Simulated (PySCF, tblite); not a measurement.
# C3H13BO2Si3: geometry, infrared bands and NMR shifts

Aim: predict the infrared bands and NMR shifts of C3H13BO2Si3 (`CCC[Si@H]1OB[SiH2]O[SiH2]1`).

Programs: tblite 0.8.0 and PySCF 2.14.0, with density-fitted response routines of our own. Each step states its level of theory. These are calculated values for one molecule in the gas phase, unless marked as measured. Atoms count from 0, in the outputs and in this text.

## (1) Starting geometry

22 atoms, charge 0, multiplicity 1; geometry from: force field or distance geometry start.

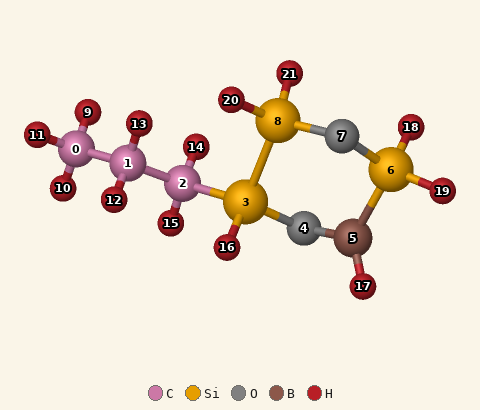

The starting geometry (carbon pink, silicon amber, oxygen grey, boron brown, hydrogen red), atoms numbered; sticks join atoms by distance.

## (2) Geometry optimisation with GFN2-xTB

Job settings and geometry (Å):

```
{"job": {"kind": "relax", "xc": "GFN2-xTB", "basis": "xTB"}, "charge": 0, "multiplicity": 1}
C     -3.557500     0.626000    -0.734700
C     -2.290600     0.465400     0.068600
C     -1.287300    -0.463300    -0.635800
Si     0.266100    -0.675800     0.360600
O      1.309700    -1.801100    -0.422700
B      2.537000    -1.846600     0.364400
Si     3.713000    -0.270000     0.425900
O      2.924300     1.022300     1.269300
Si     1.386600     1.266800     0.514400
H     -3.342600     1.076000    -1.720000
H     -4.064600    -0.356200    -0.882500
H     -4.268200     1.297800    -0.190200
H     -2.549200     0.035000     1.082000
H     -1.822500     1.460900     0.229400
H     -1.023600    -0.021500    -1.623700
H     -1.757100    -1.458300    -0.784000
H     -0.071700    -1.174800     1.716000
H      2.712800    -2.732200     1.135300
H      4.068000     0.146000    -0.929600
H      4.941600    -0.624000     1.169400
H      0.591100     2.226700     1.316300
H      1.574200     1.820300    -0.836700
```

Started as:

```sh
OMP_NUM_THREADS=1 python probes_run.py task.json out
```

One launch serves the whole session: the jobs run in the order shown.

Standard output:

```text
step      E/eV     max force
  0    -754.63214    3.047
  1    -755.01201    1.858
  2    -755.19365    1.376
  3    -755.27394    0.983
  4    -755.47257    0.754
  5    -755.53218    0.766
  6    -755.68013    0.700
  7    -755.74033    0.551
  8    -755.78809    0.410
  9    -755.81558    0.340
 10    -755.84136    0.373
 11    -755.87213    0.431
 12    -755.90794    0.413
 13    -755.94126    0.388
 14    -755.97001    0.327
 15    -755.99535    0.318
 16    -756.02181    0.345
 17    -756.04722    0.333
 18    -756.06772    0.299
 19    -756.08511    0.300
 20    -756.10162    0.301
 21    -756.11690    0.358
 22    -756.13061    0.305
 23    -756.14258    0.243
 24    -756.15302    0.195
 25    -756.16259    0.260
 26    -756.17168    0.206
 27    -756.17864    0.175
 28    -756.18249    0.164
 29    -756.18731    0.152
 30    -756.19462    0.194
 31    -756.20504    0.208
 32    -756.21589    0.230
 33    -756.22425    0.240
 34    -756.23122    0.195
 35    -756.23767    0.197
 36    -756.24424    0.192
 37    -756.25049    0.165
 38    -756.25568    0.133
 39    -756.25949    0.129
 40    -756.26388    0.123
 41    -756.26855    0.139
 42    -756.27414    0.179
 43    -756.27973    0.212
 44    -756.28421    0.156
 45    -756.28732    0.141
 46    -756.29014    0.129
 47    -756.29358    0.154
 48    -756.29774    0.176
 49    -756.30118    0.105
 50    -756.30296    0.088
 51    -756.30408    0.084
 52    -756.30517    0.107
 53    -756.30609    0.086
 54    -756.30697    0.063
 55    -756.30776    0.054
 56    -756.30843    0.063
 57    -756.30896    0.053
 58    -756.30939    0.045
 59    -756.30985    0.043
 60    -756.31040    0.057
 61    -756.31095    0.054
 62    -756.31136    0.049
 63    -756.31168    0.037
 64    -756.31195    0.038
 65    -756.31220    0.035
 66    -756.31239    0.032
 67    -756.31256    0.034
 68    -756.31273    0.038
 69    -756.31293    0.041
 70    -756.31313    0.031
 71    -756.31330    0.029
 72    -756.31346    0.023
 73    -756.31360    0.027
 74    -756.31372    0.025
 75    -756.31383    0.022
 76    -756.31393    0.023
 77    -756.31405    0.028
 78    -756.31420    0.031
 79    -756.31438    0.035
 80    -756.31458    0.033
 81    -756.31480    0.031
 82    -756.31497    0.026
 83    -756.31509    0.020
 84    -756.31517    0.018
 85    -756.31525    0.026
 86    -756.31532    0.026
 87    -756.31539    0.018
 88    -756.31545    0.017
 89    -756.31552    0.023
 90    -756.31561    0.030
 91    -756.31574    0.032
 92    -756.31585    0.023
 93    -756.31592    0.020
 94    -756.31596    0.018
 95    -756.31602    0.018
 96    -756.31609    0.023
 97    -756.31615    0.016
 98    -756.31620    0.013
 99    -756.31623    0.017
100    -756.31628    0.020
101    -756.31635    0.024
102    -756.31644    0.022
103    -756.31653    0.027
104    -756.31661    0.027
105    -756.31669    0.023
106    -756.31678    0.023
107    -756.31686    0.016
108    -756.31693    0.021
109    -756.31698    0.017
110    -756.31702    0.016
111    -756.31706    0.013
112    -756.31709    0.013
113    -756.31713    0.016
114    -756.31719    0.019
115    -756.31726    0.022
116    -756.31735    0.018
117    -756.31742    0.016
118    -756.31747    0.019
119    -756.31752    0.020
120    -756.31757    0.014
121    -756.31762    0.014
122    -756.31765    0.012
123    -756.31767    0.010
124    -756.31768    0.008
```

Hardware: 1 thread of Arm Neoverse N1, shared host.

Along the way: (not every step is listed)

| step | energy from step 0 (eV) | largest force (eV/Å) |
| --- | --- | --- |
| 0 | 0.0000 | 3.0467 |
| 1 | -0.3799 | 1.8576 |
| 2 | -0.5615 | 1.3759 |
| 3 | -0.6418 | 0.9828 |
| 4 | -0.8404 | 0.7544 |
| 5 | -0.9000 | 0.7660 |
| 6 | -1.0480 | 0.6997 |
| 7 | -1.1082 | 0.5509 |
| 8 | -1.1559 | 0.4096 |
| 19 | -1.4530 | 0.2999 |
| 30 | -1.5625 | 0.1935 |
| 41 | -1.6364 | 0.1393 |
| 52 | -1.6730 | 0.1074 |
| 63 | -1.6795 | 0.0369 |
| 74 | -1.6816 | 0.0248 |
| 85 | -1.6831 | 0.0260 |
| 96 | -1.6839 | 0.0226 |
| 107 | -1.6847 | 0.0164 |
| 118 | -1.6853 | 0.0193 |
| 119 | -1.6854 | 0.0195 |
| 120 | -1.6854 | 0.0142 |
| 121 | -1.6855 | 0.0142 |
| 122 | -1.6855 | 0.0122 |
| 123 | -1.6855 | 0.0104 |
| 124 | -1.6855 | 0.0081 |

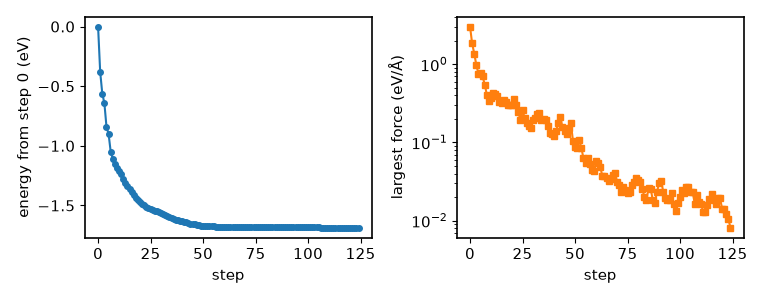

Energy and force, step by step.

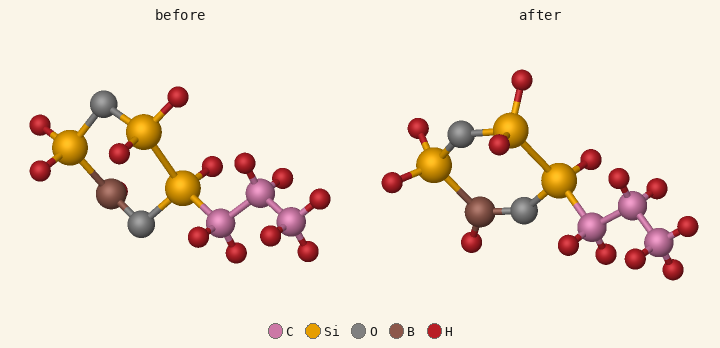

Before and after, at one scale.

Close pairs (by a distance rule), those that changed most:

| bond | before (Å) | after (Å) | change (Å) |
| --- | --- | --- | --- |
| O4–B5 | 1.459 | 1.325 | -0.134 |
| O7–Si8 | 1.730 | 1.627 | -0.103 |
| Si6–O7 | 1.733 | 1.651 | -0.082 |
| Si3–O4 | 1.723 | 1.651 | -0.072 |
| Si3–Si8 | 2.248 | 2.310 | +0.062 |
| C2–Si3 | 1.858 | 1.904 | +0.046 |
| C1–H12 | 1.131 | 1.092 | -0.039 |
| C0–H11 | 1.119 | 1.088 | -0.032 |

The end geometry stands in the next job.

## (3) Infrared spectrum with GFN2-xTB

Job settings and geometry (Å):

```
{"job": {"kind": "ir", "xc": "GFN2-xTB", "basis": "xTB"}, "charge": 0, "multiplicity": 1}
C     -3.611122     0.416427    -0.954927
C     -2.433778     0.469986     0.012297
C     -1.300112    -0.455903    -0.413104
Si     0.167626    -0.357974     0.795252
O      1.154717    -1.608565     0.363296
B      2.426937    -1.898680     0.132032
Si     3.795844    -0.479091     0.277654
O      2.977968     0.927889     0.556051
Si     1.476873     1.542216     0.688263
H     -3.299530     0.728133    -1.949660
H     -4.002995    -0.596405    -1.021209
H     -4.412454     1.073709    -0.624813
H     -2.772878     0.188286     1.011212
H     -2.062078     1.495836     0.073266
H     -0.991226    -0.189375    -1.427321
H     -1.678272    -1.478925    -0.466476
H     -0.255914    -0.829059     2.129797
H      2.649498    -3.024310    -0.164432
H      4.586898    -0.155458    -0.921137
H      4.725910    -0.529364     1.416588
H      1.540899     2.390870     1.882800
H      1.306779     2.389143    -0.503830
```

Standard output:

```text
mode    cm-1     km/mol
  1      28.9      0.14
  2      45.4      0.26
  3      62.6      0.22
  4      84.4      2.93
  5      99.6      0.31
  6     145.7      0.79
  7     185.5      2.58
  8     214.1      2.22
  9     233.9      1.71
 10     234.3      0.38
 11     281.7     14.01
 12     337.2      7.68
 13     362.1     25.18
 14     410.4     31.11
 15     416.2     21.28
 16     453.6     11.26
 17     559.5     41.25
 18     592.1    145.86
 19     606.8     33.26
 20     612.5     81.59
 21     621.2     40.71
 22     678.1     37.26
 23     683.1     18.68
 24     695.3     12.52
 25     726.4    223.19
 26     744.2    278.80
 27     763.5    194.64
 28     782.0    250.91
 29     787.8     86.68
 30     802.0    324.58
 31     838.5      1.86
 32     952.9      3.86
 33     998.2    356.49
 34    1004.3     61.83
 35    1076.5      9.43
 36    1098.0     73.15
 37    1120.2     22.88
 38    1226.0      0.93
 39    1240.3     11.53
 40    1284.9      0.24
 41    1329.0    378.12
 42    1354.5      2.61
 43    1414.5      1.63
 44    1479.6      1.59
 45    1503.1      1.99
 46    1503.9      3.33
 47    1507.6      0.37
 48    2119.5    185.21
 49    2153.9    156.74
 50    2170.9    739.59
 51    2193.9    222.64
 52    2207.0    334.14
 53    2495.3    248.08
 54    2947.4     14.53
 55    2961.3     64.27
 56    2971.2     37.35
 57    2982.2     39.40
 58    3028.8     52.71
 59    3030.0     53.76
 60    3035.5     32.66
```

Hardware: 1 thread of Arm Neoverse N1, shared host.

Which atoms move in the most intense modes:

| cm⁻¹ | km/mol | atoms |
| --- | --- | --- |
| 744 | 278.8 | Si3 12 %, H14 11 % |
| 782 | 250.9 | H21 32 %, H20 27 % |
| 802 | 324.6 | H18 43 %, H19 43 % |
| 998 | 356.5 | O7 68 %, Si8 10 % |
| 1329 | 378.1 | B5 53 %, O4 42 % |
| 2171 | 739.6 | H18 54 %, H19 29 %, H21 12 % |
| 2207 | 334.1 | H20 89 % |
| 2495 | 248.1 | H17 92 % |

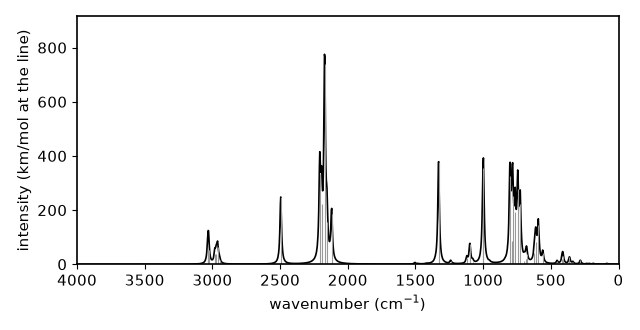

The infrared spectrum from these modes, unscaled. Lines are broadened to a width of 14 cm⁻¹ (Lorentzian).

## (4) Shielding tensors: PBE0/pcSseg-1

Same as in step 3 but for these lines:

```diff
@@ -1,2 +1,2 @@
-{"job": {"kind": "ir", "xc": "GFN2-xTB", "basis": "xTB"}, "charge": 0, "multiplicity": 1}
+{"job": {"kind": "nmr", "xc": "PBE0", "basis": "pcSseg-1"}, "charge": 0, "multiplicity": 1}
 C     -3.611122     0.416427    -0.954927
```

With the program's defaults for keys left out, this is: GIAO PBE0/pcSseg-1 NMR shielding, non-relativistic, gas phase.

Standard output:

```text
coarse grid: 19448 points
cycle   1  E = -1164.9946032372  dE =  1.020e+00  |g| = 1.067e+00  |ddm| = 4.231e+00
cycle   2  E = -1164.4953049445  dE =  4.993e-01  |g| = 1.906e+00  |ddm| = 2.956e+00
cycle   3  E = -1165.2036013360  dE = -7.083e-01  |g| = 1.629e-01  |ddm| = 2.294e+00
cycle   4  E = -1165.2081975059  dE = -4.596e-03  |g| = 7.872e-02  |ddm| = 2.244e-01
cycle   5  E = -1165.2097477547  dE = -1.550e-03  |g| = 1.147e-02  |ddm| = 7.583e-02
cycle   6  E = -1165.2097757718  dE = -2.802e-05  |g| = 4.444e-03  |ddm| = 1.535e-02
cycle   7  E = -1165.2097793639  dE = -3.592e-06  |g| = 1.494e-03  |ddm| = 4.790e-03
final grid: 172864 points
cycle   8  E = -1165.2806657992  dE = -3.591e-05  |g| = 1.198e-02  |ddm| = 2.905e-02
cycle   9  E = -1165.2806285660  dE =  3.723e-05  |g| = 1.841e-02  |ddm| = 2.493e-02
cycle  10  E = -1165.2806947348  dE = -6.617e-05  |g| = 1.740e-03  |ddm| = 1.666e-02
cycle  11  E = -1165.2806953897  dE = -6.550e-07  |g| = 2.750e-04  |ddm| = 1.950e-03
cycle  12  E = -1165.2806954050  dE = -1.527e-08  |g| = 9.236e-05  |ddm| = 3.250e-04
cycle  13  E = -1165.2806954066  dE = -1.621e-09  |g| = 4.005e-05  |ddm| = 1.100e-04
cycle  14  E = -1165.2806954069  dE = -2.724e-10  |g| = 1.129e-05  |ddm| = 4.366e-05
converged SCF energy = -1165.2806954069

GIAO shielding tensors (ppm)
atom      isotropic    diamagn.    paramagn.     s11        s22        s33       span
  0 C      166.269     243.908     -77.639    152.531    158.469    187.806     35.275
  1 C      168.969     249.521     -80.552    165.536    168.199    173.173      7.637
  2 C      162.655     257.898     -95.243    140.882    160.258    186.824     45.941
  3 Si     367.467     883.117    -515.650    322.803    374.977    404.620     81.817
  4 O       70.610     402.130    -331.521   -216.175     18.971    409.033    625.209
  5 B       38.104     194.089    -155.985    -35.428     42.462    107.277    142.705
  6 Si     393.263     880.192    -486.929    344.935    354.420    480.435    135.500
  7 O      365.733     400.170     -34.437    255.915    403.908    437.378    181.463
  8 Si     386.402     880.646    -494.244    343.198    353.895    462.113    118.915
  9 H       30.727      28.766       1.961     26.659     29.047     36.475      9.816
 10 H       30.663      27.934       2.730     26.713     28.760     36.518      9.805
 11 H       30.341      26.293       4.048     25.601     27.492     37.930     12.329
 12 H       30.561      31.931      -1.370     25.035     30.429     36.220     11.184
 13 H       30.885      33.246      -2.361     25.260     31.351     36.045     10.785
 14 H       30.576      36.354      -5.778     26.836     30.035     34.857      8.022
 15 H       30.269      34.495      -4.225     26.252     29.433     35.123      8.871
 16 H       26.080      31.394      -5.314     22.956     25.221     30.064      7.108
 17 H       25.262      29.326      -4.064     23.950     24.916     26.919      2.969
 18 H       26.452      28.644      -2.192     22.891     24.901     31.564      8.672
 19 H       26.465      27.897      -1.432     22.812     24.977     31.606      8.794
 20 H       25.987      29.636      -3.648     22.295     25.114     30.554      8.259
 21 H       26.024      31.092      -5.068     22.438     25.385     30.250      7.812
```

Run time: 1.8 min. Hardware: 1 thread of Arm Neoverse N1, shared host; peak memory 1 GiB.

The references, computed at this level on geometries of the same kind, shield at (ppm): ¹H TMS 31.72, ¹³C TMS 186.9, ²⁹Si TMS 349.2, ¹⁷O H2O 336.1, ¹¹B BF3·OEt2 100.1. Their shielding less the atom's gives the shift. The references are single molecules in the gas phase, so shifts against H2O, NH3, PH3, H3PO4 or CFCl3 are not on the usual liquid scales and can be off by tens of ppm. Atoms listed in one row are averaged.

| atoms | environment | σ (ppm) | δ (ppm) | δ scaled to CDCl3 |
| --- | --- | --- | --- | --- |
| C2 | sp3 CH2 bonded to Si | 162.7 | 24.3 | 21.8 |
| C0 | methyl carbon | 166.3 | 20.7 | 18.2 |
| C1 | sp3 CH2 | 169.0 | 18.0 | 15.6 |
| H17 | hydrogen on a boron bonded to O, Si, in a 6-membered ring | 25.26 | 6.46 | – |
| H20 | hydrogen on a silicon bonded to O, Si, in a 6-membered ring | 25.99 | 5.73 | – |
| H21 | hydrogen on a silicon bonded to O, Si, in a 6-membered ring | 26.02 | 5.69 | – |
| H16 | hydrogen on a silicon bonded to C, O, Si, in a 6-membered ring | 26.08 | 5.64 | – |
| H18 | hydrogen on a silicon bonded to B, O, in a 6-membered ring | 26.45 | 5.26 | – |
| H19 | hydrogen on a silicon bonded to B, O, in a 6-membered ring | 26.46 | 5.25 | – |
| H15 | hydrogen on an sp3 CH2 bonded to Si | 30.27 | 1.45 | 1.47 |
| H12 | hydrogen on an sp3 CH2 | 30.56 | 1.16 | 1.19 |
| H14 | hydrogen on an sp3 CH2 bonded to Si | 30.58 | 1.14 | 1.18 |
| H9, H10, H11 | hydrogen on a methyl carbon | 30.58 | 1.14 | 1.18 |
| H13 | hydrogen on an sp3 CH2 | 30.89 | 0.83 | 0.89 |
| Si3 | silicon bonded to C, O, Si, H, in a 6-membered ring | 367.5 | -18.3 | – |
| Si8 | silicon bonded to O, Si, 2 H, in a 6-membered ring | 386.4 | -37.2 | – |
| Si6 | silicon bonded to B, O, 2 H, in a 6-membered ring | 393.3 | -44.1 | – |
| O4 | oxygen bonded to B, Si, in a 6-membered ring | 70.6 | 265.5 | – |
| O7 | oxygen bonded to 2 Si, in a 6-membered ring | 365.7 | -29.7 | – |
| B5 | boron bonded to O, Si, H, in a 6-membered ring | 38.1 | 62.0 | – |

The scaled column applies a straight-line fit of computed shieldings to shifts measured in CDCl3 (root-mean-square error 0.16 ppm for H, 1.9 ppm for C).

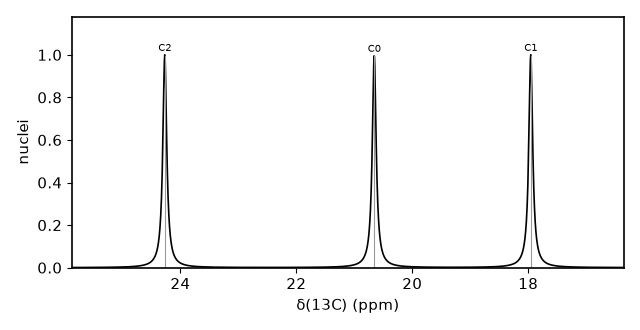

¹³C lines at the computed shifts, without couplings. Lines are broadened to a width of 0.08 ppm (Lorentzian).

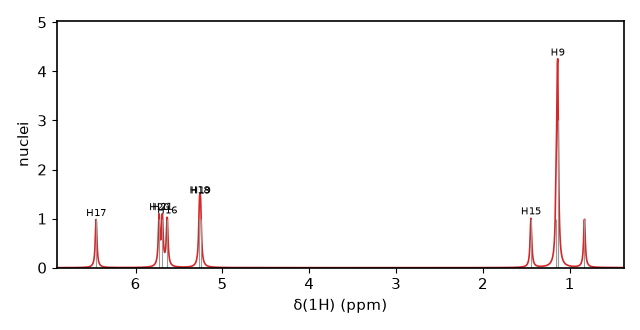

¹H lines at the computed shifts, without couplings. Lines are broadened to a width of 0.02 ppm (Lorentzian).

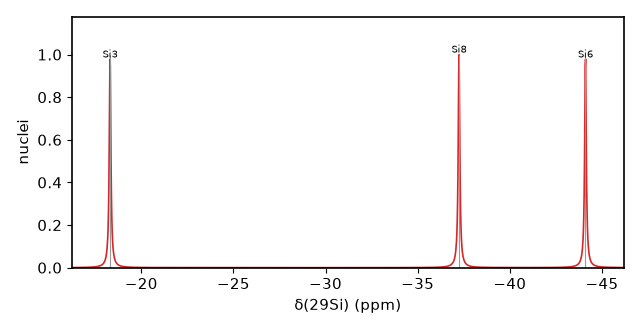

²⁹Si lines at the computed shifts, without couplings. Lines are broadened to a width of 0.10 ppm (Lorentzian).

The run also stored atomic charges by several schemes (e):

| atoms | Mulliken | IAO | Hirshfeld | ESP fit |
| --- | --- | --- | --- | --- |
| C0 | -0.25 | -0.41 | -0.11 | -0.42 |
| C1 | -0.32 | -0.24 | -0.07 | 0.30 |
| C2 | -0.54 | -0.54 | -0.16 | -0.34 |
| Si3 | 0.64 | 0.82 | 0.35 | 0.29 |
| O4 | -0.57 | -0.57 | -0.22 | -0.33 |
| B5 | 0.12 | 0.00 | 0.11 | 0.34 |
| Si6 | 0.66 | 0.81 | 0.32 | 0.38 |
| O7 | -0.75 | -0.89 | -0.31 | -0.39 |
| Si8 | 0.63 | 0.71 | 0.31 | 0.41 |

Hirshfeld charges:

C0 -0.11; C1 -0.07; C2 -0.16; Si3 0.35; O4 -0.22; B5 0.11; Si6 0.32; O7 -0.31; Si8 0.31; H9 0.04; H10 0.04; H11 0.04; H12 0.04; H13 0.03; H14 0.04; H15 0.04; H16 -0.08; H17 -0.07; H18 -0.09; H19 -0.08; H20 -0.08; H21 -0.08

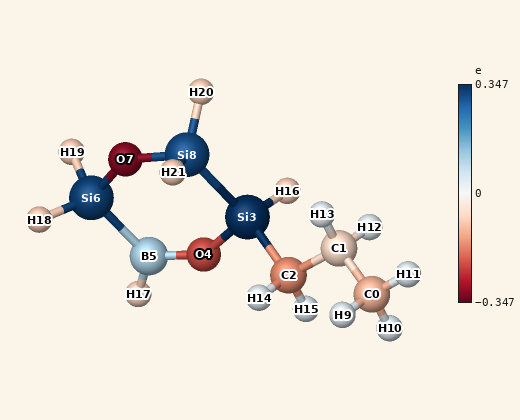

Hirshfeld charges, as colours on the atoms.

Mayer bond orders: C0–C1 1.06, C1–C2 1.02, C2–Si3 0.90, Si3–O4 0.82, O4–B5 1.25, B5–Si6 0.95, Si6–O7 0.86, O7–Si8 0.93, Si8–Si3 0.91.

Ring of atoms Si3, O4, B5, Si6, O7, Si8: NICS(0) 1.3, NICS(1) 0.3, NICS(1)zz 4.8 ppm (means of both faces).

## (5) Results

| quantity | value |
| --- | --- |
| strongest single infrared mode (GFN2-xTB) | 2171 cm⁻¹, 740 km/mol |
| zero-point energy (GFN2-xTB) | 97.9 kcal/mol |
| ¹³C shifts against TMS (PBE0/pcSseg-1) | 24.3, 20.7, 18.0 ppm |
| ¹H shifts against TMS (PBE0/pcSseg-1, means over atoms taken as alike) | 6.46, 5.73, 5.69, 5.64, 5.26, 5.25, 1.45, 1.16, 1.14, 1.14, 0.83 ppm |
| ²⁹Si shifts against TMS (PBE0/pcSseg-1) | -18.3, -37.2, -44.1 ppm |
| ¹⁷O shifts against H2O (PBE0/pcSseg-1) | 265.5, -29.7 ppm |
| ¹¹B shifts against BF3·OEt2 (PBE0/pcSseg-1) | 62.0 ppm |

In words: Over 124 steps the energy fell by 1.686 eV; of the close pairs, O4–B5 changed most, 1.459 to 1.325 Å. All 60 modes are real, so the xTB geometry is a minimum. The strongest single mode, at 2171 cm⁻¹, moves mainly H18 and H19. Unscaled tight-binding wavenumbers are off by several per cent, some by more. Its intensities can rank the bands wrongly. At PBE0/pcSseg-1: The widest tensor belongs to O4: span 625 ppm, with a paramagnetic part of -332 ppm.
